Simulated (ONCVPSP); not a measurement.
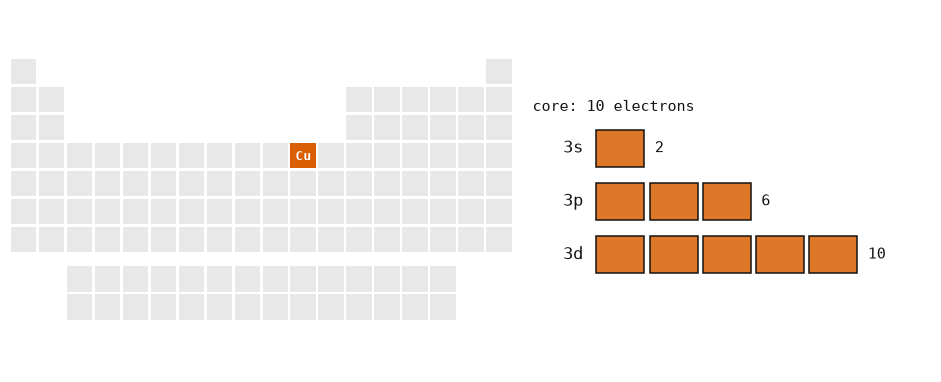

Figure 1. Left, the place of copper in the periodic table; right, the valence shells of the reference configuration: a box for each of the 2l + 1 orbitals, shaded by the share of the shell that is filled, with the electron count at the right.

**Pseudopotential generation for Cu**

- system: copper (Cu, Z = 29), core [Ne], reference valence 3s2 3p6 3d10 (an ion of charge +1), valence charge 19.
- method: ONCV potential, PBE, scalar-relativistic, made with ONCVPSP 4.0.1

### The input
```
# ATOM AND REFERENCE CONFIGURATION
# atsym  z   nc   nv     iexc    psfile
  Cu 29.00    3    3        4      upf
#
#   n    l    f
    1    0    2.00
    2    0    2.00
    2    1    6.00
    3    0    2.00
    3    1    6.00
    3    2   10.00
#
# PSEUDOPOTENTIAL AND OPTIMIZATION
# lmax
    2
#
#   l,   rc,      ep,       ncon, nbas, qcut
    0    0.70    0.00    3    7    9.20
    1    1.04    0.00    4    7   16.00
    2    1.35    0.00    3    8   10.70
#
# LOCAL POTENTIAL
# lloc, lpopt,  rc(5),   dvloc0
    4    5    0.65    3.00
#
# VANDERBILT-KLEINMAN-BYLANDER PROJECTORs
# l, nproj, debl
    0    3    0.90
    1    2    1.00
    2    3    1.80
#
# MODEL CORE CHARGE
# icmod, fcfact, rcfact
    0    0.00    0.00
#
# LOG DERIVATIVE ANALYSIS
# epsh1, epsh2, depsh
   -6.00    5.00    0.04
#
# OUTPUT GRID
# rlmax, drl
    6.00    0.01
#
# TEST CONFIGURATIONS
# ncnf
    4
# nvcnf
#   n    l    f
    4
    3    0    2.00
    3    1    6.00
    3    2   10.00
    4    0    1.00
#
    3
    3    0    2.00
    3    1    6.00
    3    2    9.00
#
    3
    3    0    2.00
    3    1    6.00
    3    2    8.00
#
    4
    3    0    2.00
    3    1    6.00
    3    2    9.00
    4    0    2.00
#
```

Run as:
```bash
oncvpsp.x < Cu.dat > Cu.out
```

### The program's output (extracts)
```
ONCVPSP  (Optimized Norm-Conservinng Vanderbilt PSeudopotential)
scalar-relativistic version 4.0.1

#   n    l    f        energy (Ha)
    1    0    2.00    -3.2559187E+02
    2    0    2.00    -3.9352904E+01
    2    1    6.00    -3.4006787E+01
    3    0    2.00    -4.5320059E+00
    3    1    6.00    -2.9691310E+00
    3    2   10.00    -5.0194273E-01

Reference configufation results
  iterations    33
  all-electron total energy (Ha)   -1.65454971D+03

Begin loop to  construct optimized pseudo wave functions
and semi-local pseudopoentials for all angular momenta

WARNING wellstate: negative energy specified for n= 4 l=  0
WARNING scattering state with energy  0.25000000
WARNING will be used for the first projector

   Wellstate for l =  0  n =  5
     eigenvalue =   0.2500
     asymptotic potential =   0.7500
     half-point radius =  5.0396

   Wellstate for l =  0  n =  5
     eigenvalue =   1.1500
     asymptotic potential =   1.6500
     half-point radius =  2.8101

Calculating optimized projector #   1

 for l=   0

    Fraction of norm inside rc  0.526433
    Optimizing pswf for qcut=   9.21 a_B^-1,  ecut=  42.40 Ha
    Residual kinetic energy error=  2.32D-02 Ha

    Energy error per electron        Cutoff
         Ha          eV             Ha
         0.01000     0.27211       77.24
         0.00100     0.02721      275.91

Calculating optimized projector #   2

 for l=   0

    Fraction of norm inside rc  0.015454
    Optimizing pswf for qcut=   9.21 a_B^-1,  ecut=  42.40 Ha
    Residual kinetic energy error=  1.63D-03 Ha

    Energy error per electron        Cutoff
         Ha          eV             Ha
         0.01000     0.27211       27.62
         0.00100     0.02721       46.17
         0.00010     0.00272      163.25
         0.00001     0.00027      427.30

Calculating optimized projector #   3

 for l=   0

    Fraction of norm inside rc  0.021947
    Optimizing pswf for qcut=   9.21 a_B^-1,  ecut=  42.40 Ha
    Residual kinetic energy error=  2.78D-03 Ha

    Energy error per electron        Cutoff
         Ha          eV             Ha
         0.01000     0.27211       32.40
         0.00100     0.02721       51.91
         0.00010     0.00272      176.84
         0.00001     0.00027      540.59

WARNING wellstate: negative energy specified for n= 4 l=  1
WARNING scattering state with energy  0.25000000
WARNING will be used for the first projector

   Wellstate for l =  1  n =  5
     eigenvalue =   0.2500
     asymptotic potential =   0.7500
     half-point radius =  6.4245

Calculating optimized projector #   1

 for l=   1

    Fraction of norm inside rc  0.842368
    Optimizing pswf for qcut=  15.98 a_B^-1,  ecut= 127.70 Ha
    Residual kinetic energy error=  5.60D-08 Ha

    Energy error per electron        Cutoff
         Ha          eV             Ha
         0.01000     0.27211       35.78
         0.00100     0.02721       44.89
         0.00010     0.00272       53.29
         0.00001     0.00027       86.92

Calculating optimized projector #   2

 for l=   1

    Fraction of norm inside rc  0.016739
    Optimizing pswf for qcut=  15.98 a_B^-1,  ecut= 127.70 Ha
    Residual kinetic energy error=  1.56D-09 Ha

    Energy error per electron        Cutoff
         Ha          eV             Ha
         0.01000     0.27211       22.41
         0.00100     0.02721       33.28
         0.00010     0.00272       42.61
         0.00001     0.00027       53.04

   Wellstate for l =  2  n =  5
     eigenvalue =   1.2981
     asymptotic potential =   1.7981
     half-point radius =  3.9800

   Wellstate for l =  2  n =  5
     eigenvalue =   3.0981
     asymptotic potential =   3.5981
     half-point radius =  2.6002

Calculating optimized projector #   1

 for l=   2

    Fraction of norm inside rc  0.779137
    Optimizing pswf for qcut=  10.72 a_B^-1,  ecut=  57.41 Ha
    Residual kinetic energy error=  1.86D-05 Ha

    Energy error per electron        Cutoff
         Ha          eV             Ha
         0.01000     0.27211       41.09
         0.00100     0.02721       47.81
         0.00010     0.00272       53.13
         0.00001     0.00027       84.93

Calculating optimized projector #   2

 for l=   2

    Fraction of norm inside rc  0.057125
    Optimizing pswf for qcut=  10.72 a_B^-1,  ecut=  57.41 Ha
    Residual kinetic energy error=  1.98D-05 Ha

    Energy error per electron        Cutoff
         Ha          eV             Ha
         0.01000     0.27211       38.01
         0.00100     0.02721       46.57
         0.00010     0.00272       53.06
         0.00001     0.00027       67.86

Calculating optimized projector #   3

 for l=   2

    Fraction of norm inside rc  0.104330
    Optimizing pswf for qcut=  10.72 a_B^-1,  ecut=  57.41 Ha
    Residual kinetic energy error=  1.35D-04 Ha

    Energy error per electron        Cutoff
         Ha          eV             Ha
         0.01000     0.27211       43.53
         0.00100     0.02721       51.64
         0.00010     0.00272       58.79
         0.00001     0.00027      102.95

Construct Vanderbilt / Kleinmman-Bylander projectors

B matrix Hermiticity error, ll=   0
   1   2   -5.0578E-04
   1   3   -7.4182E-04
   2   3   -2.4391E-05

  Orthonormal projector coefficients -3.9583E+02  3.3569E+01  8.9674E+00

B matrix Hermiticity error, ll=   1
   1   2   -2.6565E-04

  Orthonormal projector coefficients  1.1240E+01  1.7408E+00

B matrix Hermiticity error, ll=   2
   1   2   -1.6723E-04
   1   3   -3.5268E-04
   2   3   -8.1241E-05

  Orthonormal projector coefficients  2.9715E+01 -5.2168E+00 -4.0679E+00

Pseudoatom total energy -190.410124

Diagnostic tests using Vanderbilt-Kleinman-Bylander pseudopotentials
  1 or more projectors used as specified by nproj input data

   l    rcore       rmatch      e in        delta e   norm test  slope test

   0   0.7004704   0.7217382  -4.5320059   0.0003967   1.0002607   1.0006966
   0   0.7004704   0.7217382   0.2500000   0.0009222   1.0007043   1.0007043
   0   0.7004704   0.7217382   1.1500000   0.0008933   1.0007635   1.0007635

   1   1.0458141   1.0775673  -2.9691310  -0.0000056   1.0002002   1.0002277
   1   1.0458141   1.0775673   0.2500000   0.0000620   1.0004509   1.0004509

   2   1.3525947   1.3936624  -0.5019427  -0.0000729   1.0000828   0.9999910
   2   1.3525947   1.3936624   1.2980573  -0.0000419   1.0003431   1.0003431
   2   1.3525947   1.3936624   3.0980573  -0.0000890   1.0002735   1.0002735

 Testing for bound ghosts
   n   l    E NL Schr. Eq   E Basis Diag.   E Cutoff

       0                      -46.684763    532.63  WARNING - GHOST(-)
   1   0       -4.531609       -4.525217    532.63

   2   1       -2.969137       -2.968956    203.92

   3   2       -0.502016       -0.498370    242.32

 Testing for highly-localized positive-energy ghosts
       l    <radius>/rc     E Basis Diag.   E Cutoff

       0        0.747571       39.809310    532.63  WARNING - GHOST(+)

       2        0.700803       85.111261    242.32  WARNING - GHOST(+)

Test configuration 0

   n   l     f        eae           eps        diff
   1   0  2.0000 -325.59186900
   2   0  2.0000  -39.35290449
   2   1  6.0000  -34.00678728
   3   0  2.0000   -4.53200588   -4.53160914    3.97D-04
   3   1  6.0000   -2.96913099   -2.96913655   -5.56D-06
   3   2 10.0000   -0.50194273   -0.50201562   -7.29D-05

    Total energies and differences
      AE_ref= -1.65454971D+03  AE_tst= -1.65454971D+03  dif=  0.00D+00
      PS_ref= -1.90410124D+02  PS_tst= -1.90410124D+02  dif=  8.24D-12
      PSP excitation error= -8.24D-12

Test configuration 1

   n   l     f        eae           eps        diff
   1   0  2.0000 -325.27451999
   2   0  2.0000  -39.04522397
   2   1  6.0000  -33.69828223
   3   0  2.0000   -4.21529237   -4.21552353   -2.31D-04
   3   1  6.0000   -2.65123870   -2.65199855   -7.60D-04
   3   2 10.0000   -0.18516466   -0.18493613    2.29D-04
   4   0  1.0000   -0.16941097   -0.16967359   -2.63D-04

    Total energies and differences
      AE_ref= -1.65454971D+03  AE_tst= -1.65484922D+03  dif= -3.00D-01
      PS_ref= -1.90410124D+02  PS_tst= -1.90709745D+02  dif= -3.00D-01
      PSP excitation error=  1.08D-04

Test configuration 2

   n   l     f        eae           eps        diff
   1   0  2.0000 -326.21755518
   2   0  2.0000  -39.99094519
   2   1  6.0000  -34.64342349
   3   0  2.0000   -5.15541721   -5.15450288    9.14D-04
   3   1  6.0000   -3.58743895   -3.58720214    2.37D-04
   3   2  9.0000   -1.08881248   -1.08719774    1.61D-03

    Total energies and differences
      AE_ref= -1.65454971D+03  AE_tst= -1.65376575D+03  dif=  7.84D-01
      PS_ref= -1.90410124D+02  PS_tst= -1.89626592D+02  dif=  7.84D-01
      PSP excitation error=  4.23D-04

Test configuration 3

   n   l     f        eae           eps        diff
   1   0  2.0000 -326.98917842
   2   0  2.0000  -40.78273461
   2   1  6.0000  -35.43330306
   3   0  2.0000   -5.90521701   -5.90114958    4.07D-03
   3   1  6.0000   -4.32924979   -4.32636241    2.89D-03
   3   2  8.0000   -1.79749025   -1.78818941    9.30D-03

    Total energies and differences
      AE_ref= -1.65454971D+03  AE_tst= -1.65233181D+03  dif=  2.22D+00
      PS_ref= -1.90410124D+02  PS_tst= -1.88197299D+02  dif=  2.21D+00
      PSP excitation error=  5.08D-03

Test configuration 4

   n   l     f        eae           eps        diff
   1   0  2.0000 -325.46576020
   2   0  2.0000  -39.25781283
   2   1  6.0000  -33.90875409
   3   0  2.0000   -4.40982368   -4.40895847    8.65D-04
   3   1  6.0000   -2.84098750   -2.84102143   -3.39D-05
   3   2  9.0000   -0.34980146   -0.34692695    2.87D-03
   4   0  2.0000   -0.21359831   -0.21418741   -5.89D-04

    Total energies and differences
      AE_ref= -1.65454971D+03  AE_tst= -1.65477676D+03  dif= -2.27D-01
      PS_ref= -1.90410124D+02  PS_tst= -1.90639037D+02  dif= -2.29D-01
      PSP excitation error=  1.87D-03
```

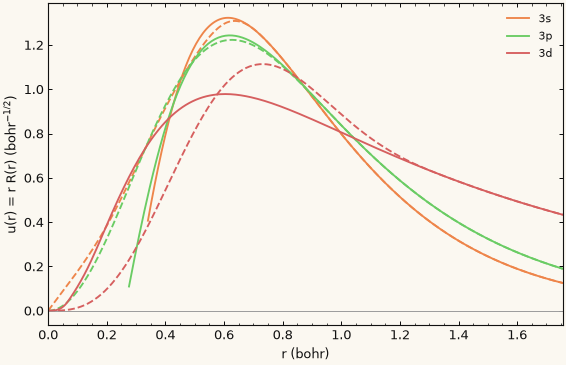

Figure 2. All-electron valence functions (solid) with their pseudo partners (dashed). The innermost oscillations of some all-electron curves aren't drawn. Reference configuration 3s2 3p6 3d10.

- Matching radii: 3s at 0.70 bohr; 3p at 1.04 bohr; 3d at 1.35 bohr. The curves merge smoothly, so the plot gives these only roughly.
- Nodes of the pseudo-waves: 3s has no node; 3p has no node; 3d has no node.
- Cutoffs needed: 276 Ha (loose) and more than the generator's table reaches (tight), as the cutoffs at which the residual kinetic energy of the hardest occupied pseudo-wave falls to 1 and 0.1 mHa per electron. The potential isn't sound: its ghost test gives GHOST(-) flagged for s at -1270.4 eV; no localised positive-energy state flagged (flags above 300 eV left out).

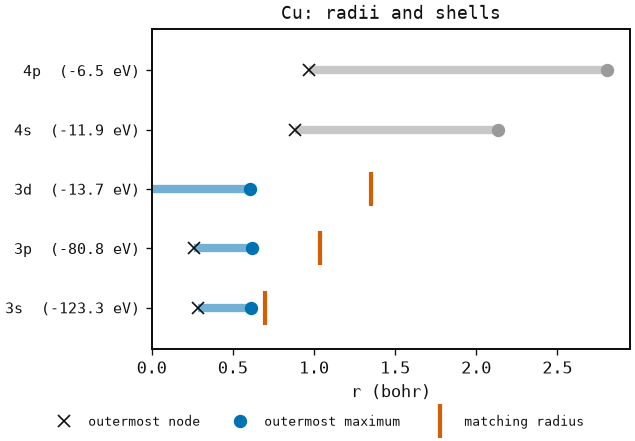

Figure 3. Outer shells of the all-electron reference atom: each bar runs from the outermost node (or the nucleus) to the outermost maximum of u(r); the tick is the radius chosen for the pseudo-wave. Shells without a tick have no pseudo-wave of their own. Levels, nodes and maxima are from ld1.x, scalar-relativistic.

- Radii against the shells: 3s: 0.70 bohr, outside the maximum; 3p: 1.04 bohr, outside the maximum; 3d: 1.35 bohr, outside the maximum.

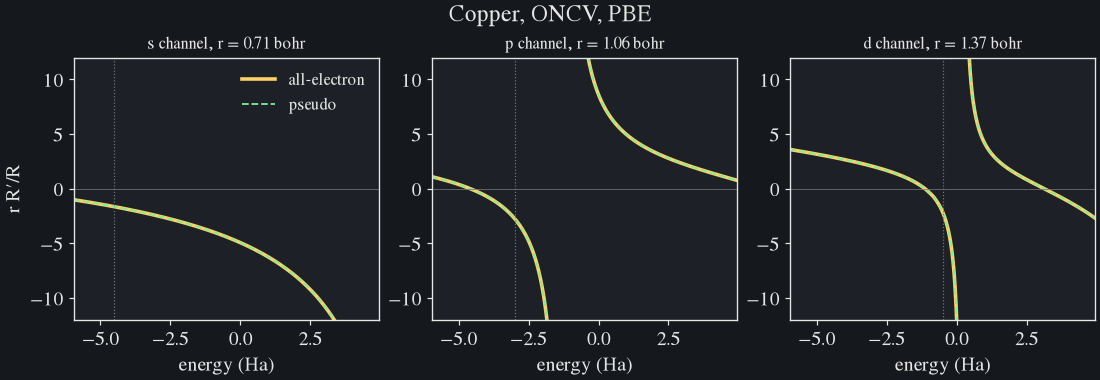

Figure 4. Logarithmic derivatives r R′/R at the test radius against energy, all-electron atom (solid) and pseudo-atom (dashed). Here R(r) is the radial function. The dotted line marks the reference energy of the channel. Not drawn: f: not judged.

- Zeros of the logarithmic derivative: s: all-electron nowhere, pseudo nowhere; p: all-electron -4.6 Ha, pseudo -4.6 Ha; d: all-electron -1.1 and 3.1 Ha, pseudo -1.1 and 3.1 Ha.
- Poles, where the radial function vanishes at the test radius: s: all-electron at no energy in the range, pseudo at no energy in the range; p: all-electron at -1.2 Ha, pseudo at -1.2 Ha; d: all-electron at 0.2 Ha, pseudo at 0.2 Ha.
- Ghost states: the plot shows none: pseudo and all-electron curves have the same branches in all channels drawn. The separate test gives: GHOST(-) flagged for s at -1270.4 eV; no localised positive-energy state flagged (flags above 300 eV left out). The bound ghosts lie below the range of the plot.

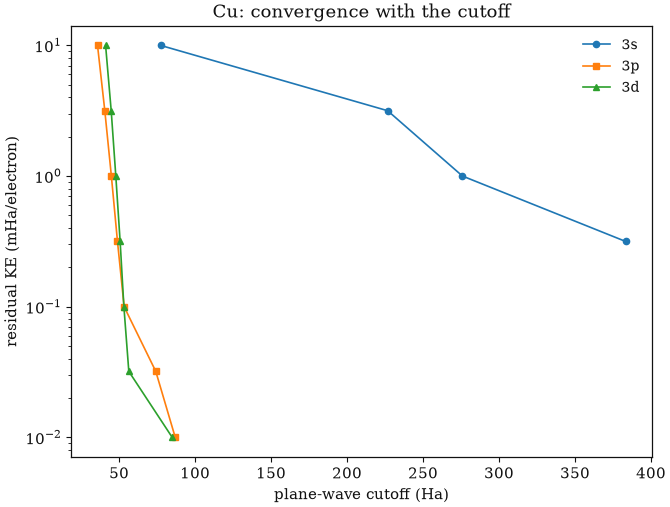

Figure 5. Residual kinetic energy of the pseudo-waves (the first of each channel, and further valence shells) beyond the plane-wave cutoff, as the generator prints it.

- Cutoffs for 1 mHa per electron: 3s: 276 Ha; 3d: 48 Ha; 3p: 45 Ha.
- Hardest wave at 1 mHa per electron: 3s, with rc = 0.70 bohr and qcut = 9.2 1/bohr. The optimisation minimises, but can't always remove, the kinetic energy above qcut²/2 = 42.3 Ha, and a larger rc would as a rule soften the wave at some cost in transferability.
- Cutoffs for the occupied states: 276 Ha for 1 mHa and more than the generator's table reaches for 0.1 mHa per electron. The first is set by 3s.

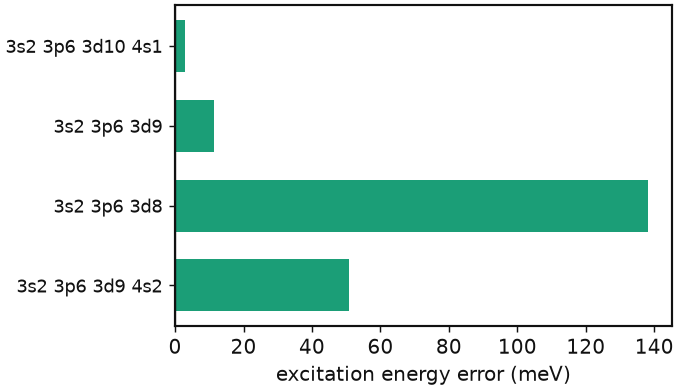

Figure 6. Errors, all-electron minus pseudo, of the energies of valence configurations relative to the unpolarised reference 3s2 3p6 3d10.

- Worst configuration: 3s2 3p6 3d8 (charge +3): the error is +138 meV on an all-electron energy of +60.35 eV relative to the reference, or 0.23 %.
- Configurations within 10 meV and within 50 meV: 1 and 2 of 4.
- Errors in meV: 3s2 3p6 3d10 4s1: +2.9; 3s2 3p6 3d9: +12; 3s2 3p6 3d8: +138; 3s2 3p6 3d9 4s2: +51.

### Summary

- outcome: generated, with a ghost state
- cutoffs needed: 276 Ha and more than the generator's table reaches (the cutoffs at which the residual kinetic energy of the hardest occupied pseudo-wave falls to 1 and 0.1 mHa per electron)
- ghost test: GHOST(-) flagged for s at -1270.4 eV; no localised positive-energy state flagged (flags above 300 eV left out)
- largest excitation error: +138 meV (all-electron minus pseudo) for 3s2 3p6 3d8, out of 4 test configurations
- range over which the phases arctan(r R′/R) at the test radius agree within 0.05 rad (a looser test near the poles than one of phase shifts): s: over the whole range computed; p: over the whole range computed; d: over the whole range computed; f: not judged, local potential alone
- hardware: 1 CPU thread, shared host
- wall time: 5.2 s

### Remarks

The potential has a bound ghost state, so it can't be used as it stands. Warnings of the program, in the generation or the tests: wellstate: negative energy specified for n= 4 l= 0; wellstate: negative energy specified for n= 4 l= 1.
